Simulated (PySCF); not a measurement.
## Electronic structure of C$_{8}$H$_{7}$NO (SMILES CC#C/C=C(\C=O)CC#N) in real space

```yaml
atoms:
  - { symbol: C, position_ang: [2.2686, 1.4523, 2.8271] }
  - { symbol: C, position_ang: [1.2877, 0.7807, 2.0146] }
  - { symbol: C, position_ang: [0.4757, 0.2236, 1.3170] }
  - { symbol: C, position_ang: [-0.5012, -0.4446, 0.5703] }
  - { symbol: C, position_ang: [-0.5379, -0.5033, -0.7779] }
  - { symbol: C, position_ang: [0.4706, 0.1569, -1.6010] }
  - { symbol: O, position_ang: [0.4740, 0.1651, -2.8094] }
  - { symbol: C, position_ang: [-1.6202, -1.2490, -1.5204] }
  - { symbol: C, position_ang: [-2.9114, -1.0582, -0.9136] }
  - { symbol: N, position_ang: [-3.9238, -0.8991, -0.4071] }
  - { symbol: H, position_ang: [3.0102, 0.7327, 3.1747] }
  - { symbol: H, position_ang: [2.7721, 2.2270, 2.2495] }
  - { symbol: H, position_ang: [1.7880, 1.9061, 3.6934] }
  - { symbol: H, position_ang: [-1.2747, -0.9359, 1.1513] }
  - { symbol: H, position_ang: [1.2577, 0.6681, -1.0167] }
  - { symbol: H, position_ang: [-1.3994, -2.3225, -1.5430] }
  - { symbol: H, position_ang: [-1.6429, -0.8879, -2.5541] }
```

Geometry: GFN2-xTB.

Computed with PBE0/pcSseg-1, SCF density, gas phase, non-relativistic in PySCF.

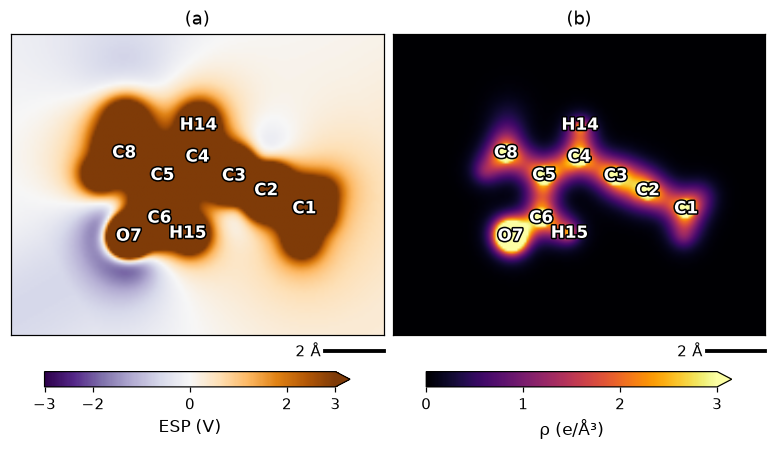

Figure 1. (a) molecular electrostatic potential; (b) total electron density on the plane of atoms C4, C5 and C8.

Describe what can be read from this map.

Atoms in the plane: C, O and H.
C–C (1.21 Å): the density is about 2.7 e/Å³ at the midpoint.
C–O (1.21 Å): ρ is about 3.3 e/Å³ halfway.
C–H (1.09 Å): ρ at the midpoint is about 2 e/Å³.
C–C (1.35 Å): ρ is about 2.2 e/Å³ halfway.
C–C (1.40 Å): ρ at the midpoint is about 2 e/Å³.
In this plane, outside the dense part of the molecule, the potential is most negative (−1.9 V) near O7.

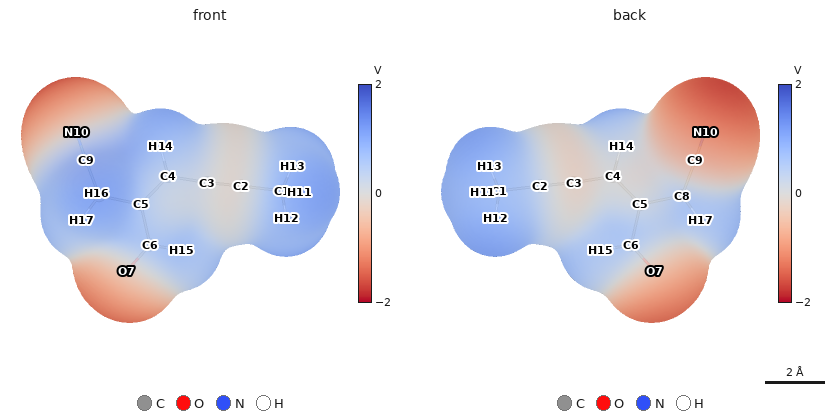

Figure 2. The molecular electrostatic potential painted on the density surface at 0.001 e/bohr³, seen from the front and from behind; the colour scale runs from red (negative) to blue (positive).

Where is the surface potential most negative and most positive?

The most negative region (about −1.6 V, or −37 kcal/mol for a unit charge) lies over N10, the most positive (about +1.1 V, or +25 kcal/mol for a unit charge) over H11, H12 and H16. N10 is a likely acceptor of a hydrogen bond.

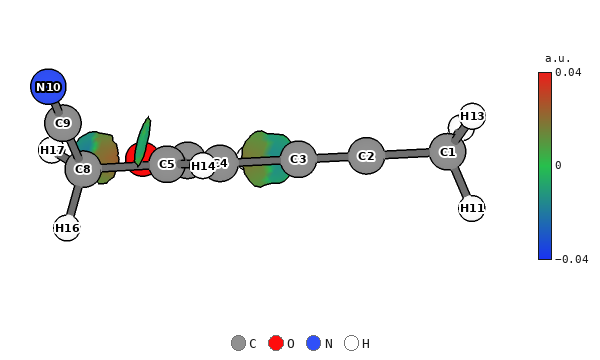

Figure 3. Non-covalent interaction (NCI) plot: the surface where the reduced density gradient is 0.6, for densities under 0.05 a.u., coloured by sign(λ₂)ρ; seen from one side.

Which non-covalent interactions does the plot reveal?

- Between H17 and C8 on one side and O7 and C6 on the other: a weak contact, attractive (blue-green) on one side and crowded (olive to red) on the other
- Between H15 and C6 on one side and C3 and C4 on the other: a weak contact, attractive (blue-green) on one side and crowded (olive to red) on the other
- Near H14, C9 and C4: mostly steric crowding (olive to red)

The PBE0/pcSseg-1 NMR shielding run behind this (17 atoms in its input) took 4.3 min of wall time on one thread of Intel Xeon at 2.5 GHz, with a peak memory of 0.94 GiB. The host was shared, so the time is rough.
